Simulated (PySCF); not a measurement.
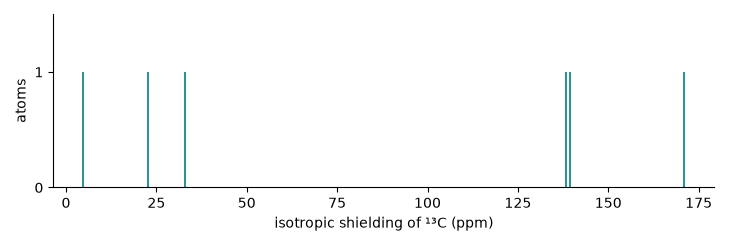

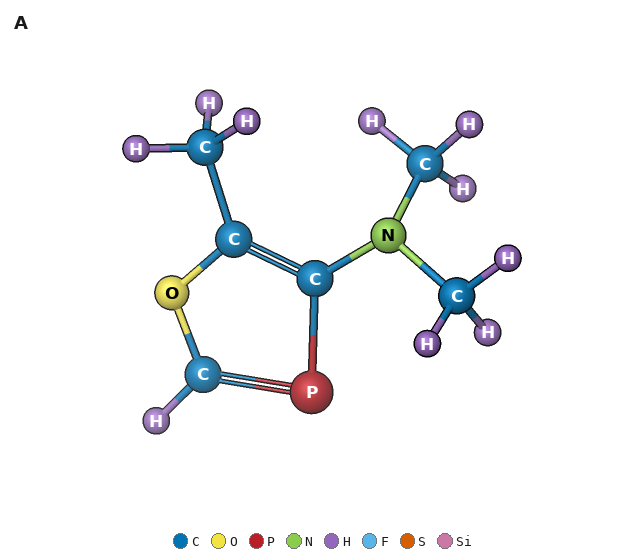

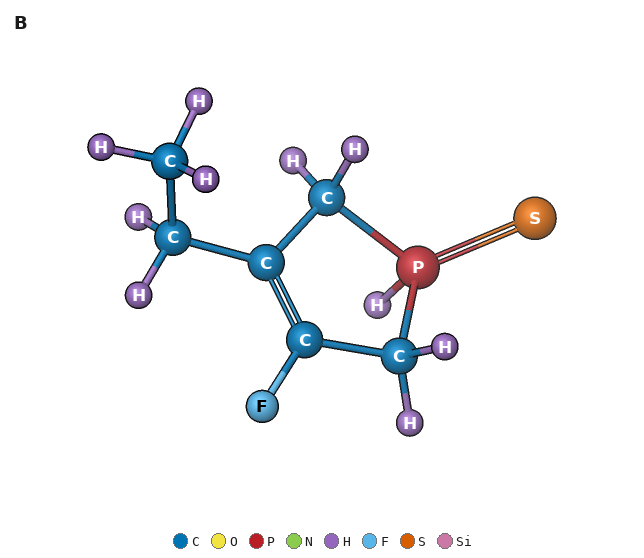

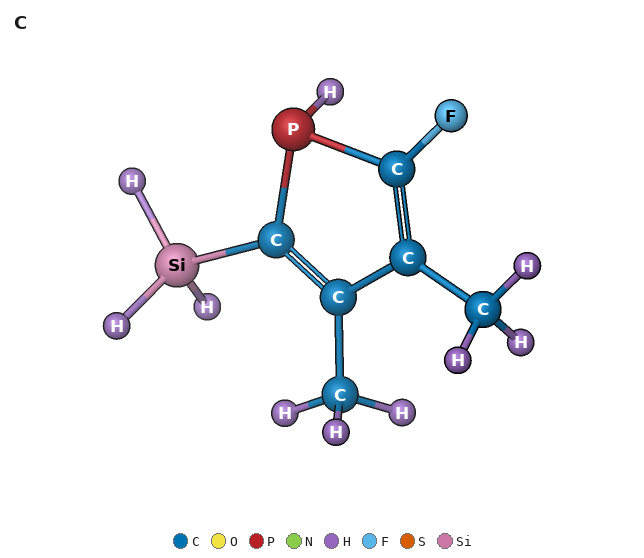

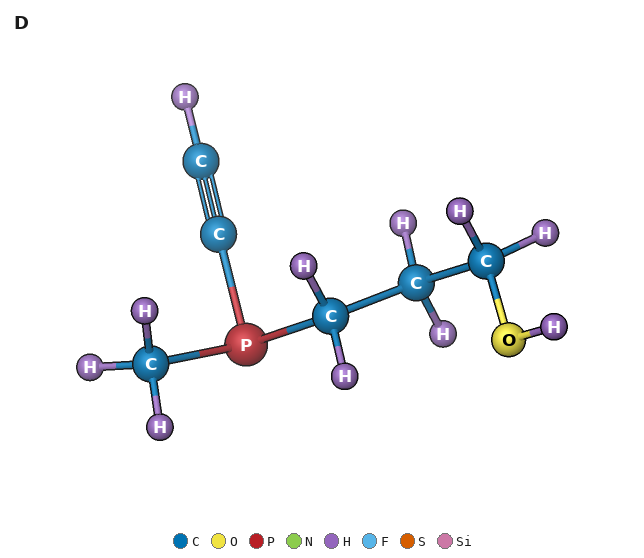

The sticks are computed shieldings of one of the molecules, for one fixed geometry (GFN2-xTB) with near-equal lines merged to their mean. Low shielding means a high chemical shift. Method: GIAO PBE0/pcSseg-1 NMR shielding, non-relativistic, gas phase (PySCF 2.14.0).

Which molecule gives this pattern?

A, `Cc1ocpc1N(C)C`. Its 6 C atoms give lines at 4.8, 22.7, 32.8, 138.2, 139.3, 171.0 ppm.

The geometry is semi-empirical. Around P, Si such bond lengths and angles can be off by a tenth of an ångström or more and by several degrees, and values that hang on the shape move with them.

Time and hardware: 4 timed runs behind this (PBE0/pcSseg-1 NMR shielding; inputs of 19 atoms) took 1.9 to 2.2 min of wall time each, on one thread (processor not recorded).
